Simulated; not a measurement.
# Electronic density of states of amorphous 84HfO₂-16Y₂O₃ (mol %) by PBEsol, PBE, r²SCAN and HSE06

Amorphous 84HfO₂-16Y₂O₃ (mol %). The cell has 83 atoms. It was melted and quenched with a classical force field, with Zr and Er in place of Hf and Y, then relaxed with PBE. The same atoms were then run with PBEsol, PBE, r²SCAN and HSE06, each at the Γ point alone. Each curve has its zero at its own highest filled level.

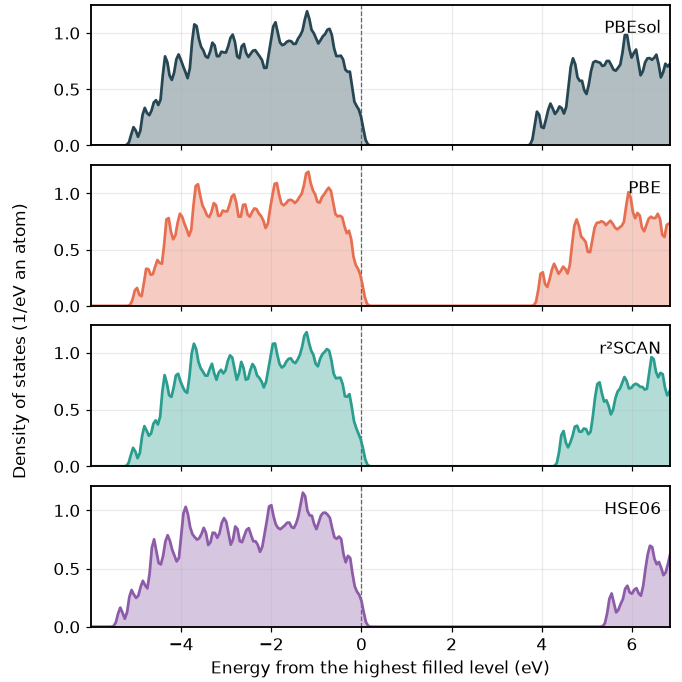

```
functional  gap (eV)
    PBEsol      3.89
       PBE      3.98
    r²SCAN      4.45
     HSE06      5.51
```

From PBEsol to HSE06 the gap grows by 1.62 eV, from 3.89 to 5.51 eV. Spin–orbit coupling is left out.

Values given without a source come from calculations.

Measured cost of the runs behind these results (SCF and DOS, Y8Hf21O54, 83 atoms, k-mesh 1×1×1), all on 4 threads of Intel Xeon 6975P-C (Granite Rapids), shared host:

| level | cutoff | wall time |
| --- | --- | --- |
| PBE | 420 eV | 28 s |
| HSE06 | 420 eV | 7.4 min |
| r2SCAN | 500 eV | 54 s |
| PBEsol | 420 eV | 26 s |
